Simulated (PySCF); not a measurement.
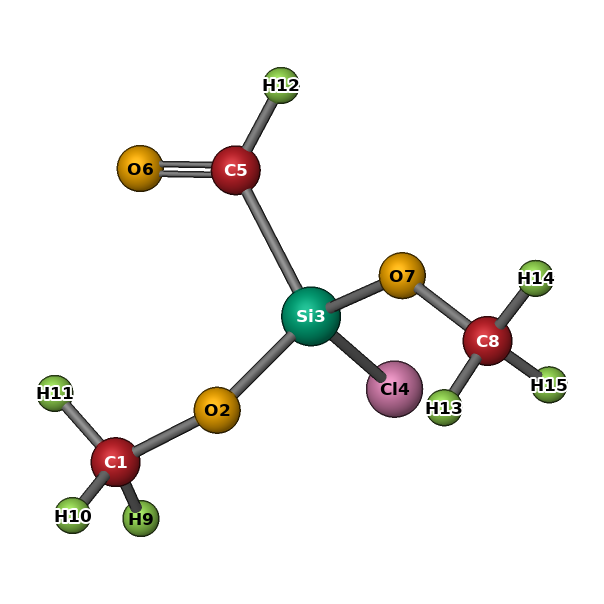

The questions are on isotropic NMR shieldings of the O atoms. The geometry was computed by an optimisation with GFN2-xTB. No frequency run is at hand to confirm it as a minimum. Level of theory: GIAO PBE0/pcSseg-1 NMR shielding, non-relativistic, gas phase (PySCF 2.14.0).

List the isotropic NMR shieldings of the O atoms.

| atom | σ (ppm) |
| --- | --- |
| O2 | 298.3 |
| O6 | −582.6 |
| O7 | 293.1 |

The geometry is semi-empirical. Around Si such bond lengths and angles can be off by a tenth of an ångström or more and by several degrees, and values that hang on the shape move with them.

The PBE0/pcSseg-1 NMR shielding run behind this (15 atoms in its input) took 53 s of wall time on one thread of Arm Neoverse N1, with a peak memory of 0.82 GiB. The host was shared, so the time is rough.
